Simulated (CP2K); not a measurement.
# SnF2 (SMILES [F][Sn][F]): AM1

Aim: the energy difference between two shapes of SnF2 at AM1, from 2 runs. 

The results are computed with CP2K 2026.2.

4 further runs of the same task are left out: 1 that didn't finish, 3 set aside as unsound or not needed.

### Step 1. Starting point

The species is SnF2 (3 atoms), meant as a singlet with charge 0. SMILES: `[F][Sn][F]`. The shape comes from GFN2-xTB, which is rough for such elements, and wasn't checked as a minimum.

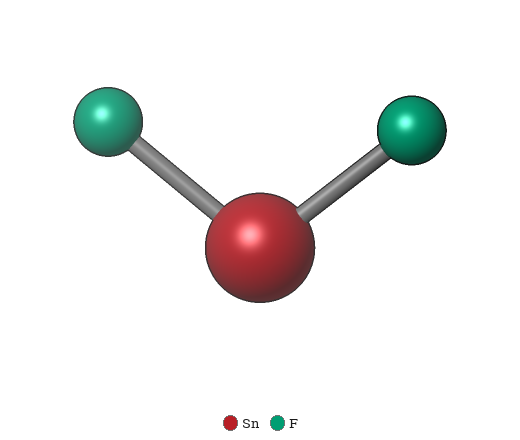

Viewed from a chosen angle; tin red, fluorine teal.

### Step 2. The energy at AM1

Input file molecule.inp:

```
&GLOBAL
 PROJECT_NAME molecule
 RUN_TYPE ENERGY
 PRINT_LEVEL MEDIUM
&END GLOBAL
&FORCE_EVAL
 METHOD QS
 &DFT
  CHARGE 0
  MULTIPLICITY 1
  &QS
   METHOD AM1
   EPS_DEFAULT 1.0E-10
   &SE
    &COULOMB
     CUTOFF [angstrom] 50
     RC_RANGE [angstrom] 0
    &END COULOMB
    &EXCHANGE
     CUTOFF [angstrom] 50
     RC_RANGE [angstrom] 0
    &END EXCHANGE
   &END SE
  &END QS
  &POISSON
   PERIODIC NONE
   POISSON_SOLVER ANALYTIC
  &END POISSON
  &SCF
   SCF_GUESS ATOMIC
   EPS_SCF 1.0E-06
   MAX_SCF 150
   ADDED_MOS 8
   &DIAGONALIZATION
    ALGORITHM STANDARD
   &END DIAGONALIZATION
   &MIXING
    METHOD DIRECT_P_MIXING
    ALPHA 0.4
   &END MIXING
  &END SCF
  &PRINT
   &MOMENTS
    PERIODIC F
    REFERENCE COM
    MAX_MOMENT 1
   &END MOMENTS
   &MO ON
    ENERGIES T
    OCCUPATION_NUMBERS T
    NDIGITS 6
    &EACH
     QS_SCF 0
    &END EACH
    ADD_LAST NUMERIC
   &END MO
   &HIRSHFELD OFF
   &END HIRSHFELD
  &END PRINT
 &END DFT
 &SUBSYS
  &CELL
   ABC [angstrom] 15.2 12.1 13.3
   PERIODIC NONE
  &END CELL
  &COORD
   Sn     0.005290    -0.007560    -0.865150
   F      1.618310    -0.021230     0.443060
   F     -1.623610     0.028790     0.422090
  &END COORD
  &TOPOLOGY
   &CENTER_COORDINATES
   &END CENTER_COORDINATES
  &END TOPOLOGY
 &END SUBSYS
&END FORCE_EVAL
```

Command:

```
OMP_NUM_THREADS=1 cp2k.psmp molecule.inp > molecule.out
```

What it wrote:

```text
CP2K| version string:                                       CP2K version 2026.2
[...]
 GLOBAL| Method name                                                        CP2K
[...]
 GLOBAL| Run type                                                         ENERGY
[...]
 *** WARNING in qs_environment.F:2210 :: More added MOs requested than     ***
 *** available. The full set of unoccupied MOs will be used. Use           ***
 *** 'ADDED_MOS -1' to always use all available MOs and to get rid of this ***
[...]
                             - Atoms:                                          3
[...]
                             - Spherical basis functions:                     12
[...]
 Number of electrons:                                                         18
[...]
     1 P_Mix/Diag. 0.40E+00    0.0     0.95051996       -36.7613319600 -3.68E+01
[...]
    14 DIIS/Diag.  0.44E-06    0.0     0.00000072       -38.7072337981 -2.75E-11
  *** SCF run converged in    14 steps ***
  Core-core repulsion energy [eV]:                            557.00448133351927
  Core Hamiltonian energy [eV]:                             -1817.38971503429843
  Two-electron integral energy [eV]:                          414.21567359281107
  Electronic energy [eV]:                                   -1610.28187823789290
  Total energy [eV]:                                        -1053.27739690437375
  Atomic reference energy [eV]:                              1050.03910380638717
  Heat of formation [kcal/mol]:                               -74.67681879645747
[...]
 SE_DIPOLE| Moment [Debye]         -0.02628397       0.03908845       4.47514075
 SE_DIPOLE| Derivative [a.u.]       0.00000000       0.00000000       0.00000000
 ENERGY| Total FORCE_EVAL ( QS ) energy [hartree]            -38.707233798056087
[...]
```

It took 0.28 s on 1 thread of Arm Neoverse V1, shared host.

### Step 3. The distorted shape at the same level

Input file job.inp:

```
&global
  project job
  run_type ENERGY
  print_level MEDIUM
&end global

&force_eval
  method QUICKSTEP
  &dft
    charge 0
    multiplicity 1
    &qs
      method AM1
      eps_default 1.0E-10
      &se
        &coulomb
          cutoff [angstrom] 50
          rc_range [angstrom] 0
        &end coulomb
        &exchange
          cutoff [angstrom] 50
          rc_range [angstrom] 0
        &end exchange
      &end se
    &end qs
    &poisson
      periodic NONE
      poisson_solver ANALYTIC
    &end poisson
    &scf
      scf_guess ATOMIC
      eps_scf 1.0E-06
      max_scf 150
      added_mos 8
      &diagonalization
        algorithm STANDARD
      &end diagonalization
      &mixing
        method DIRECT_P_MIXING
        alpha 0.4
      &end mixing
    &end scf
    &print
      &moments
        periodic F
        reference COM
        max_moment 1
      &end moments
      &mo ON
        energies T
        occupation_numbers T
        ndigits 6
        &each
          qs_scf 0
        &end each
        add_last NUMERIC
      &end mo
      &hirshfeld OFF
      &end hirshfeld
    &end print
  &end dft
  &subsys
    &cell
      abc [angstrom] 15.2 12 13.4
      periodic NONE
    &end cell
    &coord
      Sn     0.024638    -0.001112    -0.877497
      F      1.656315    -0.037351     0.490803
      F     -1.580020     0.009667     0.428238
    &end coord
    &topology
      &center_coordinates
      &end center_coordinates
    &end topology
  &end subsys
&end force_eval
```

Command:

```
OMP_NUM_THREADS=1 cp2k.psmp job.inp > job.out
```

What it wrote:

```text
CP2K| version string:                                       CP2K version 2026.2
[...]
 GLOBAL| Method name                                                        CP2K
[...]
 GLOBAL| Run type                                                         ENERGY
[...]
 *** WARNING in qs_environment.F:2210 :: More added MOs requested than     ***
 *** available. The full set of unoccupied MOs will be used. Use           ***
 *** 'ADDED_MOS -1' to always use all available MOs and to get rid of this ***
[...]
                             - Atoms:                                          3
[...]
                             - Spherical basis functions:                     12
[...]
 Number of electrons:                                                         18
[...]
     1 P_Mix/Diag. 0.40E+00    0.0     0.95422256       -36.7729786397 -3.68E+01
[...]
    16 DIIS/Diag.  0.15E-06    0.0     0.00000038       -38.7032844469 -1.44E-12
  *** SCF run converged in    16 steps ***
  Core-core repulsion energy [eV]:                            554.20018159834171
  Core Hamiltonian energy [eV]:                             -1816.84317082596408
  Two-electron integral energy [eV]:                          418.94611926521333
  Electronic energy [eV]:                                   -1607.37011119335762
  Total energy [eV]:                                        -1053.16992959501567
  Atomic reference energy [eV]:                              1050.03910380638717
  Heat of formation [kcal/mol]:                               -72.19856357229033
[...]
 SE_DIPOLE| Moment [Debye]          0.19604469      -0.04702963       4.71586193
 SE_DIPOLE| Derivative [a.u.]       0.00000000       0.00000000       0.00000000
 ENERGY| Total FORCE_EVAL ( QS ) energy [hartree]            -38.703284446934347
[...]
```

Wall time 0.26 s (1 thread of Arm Neoverse V1, shared host).

### Step 4. Outcome

Level: AM1.

| quantity | value |
| --- | --- |
| first shape: total energy | -38.70723 Eh |
| first shape: dipole moment | 4.48 D |
| first shape: HOMO energy | -10.12 eV |
| first shape: LUMO energy | -0.94 eV |
| first shape: HOMO–LUMO gap | 9.17 eV |
| first shape: heat of formation | -74.7 kcal/mol |
| distorted shape: total energy | -38.70328 Eh |
| distorted shape: dipole moment | 4.72 D |
| distorted shape: HOMO energy | -10.19 eV |
| distorted shape: LUMO energy | -1.00 eV |
| distorted shape: HOMO–LUMO gap | 9.19 eV |
| distorted shape: heat of formation | -72.2 kcal/mol |
| energy change with the atoms displaced | 0.107 eV |

**Reading.** With the atoms displaced the energy rises by 0.11 eV (10.4 kJ/mol). The first shape isn't relaxed at this level, so the change isn't measured from a minimum.
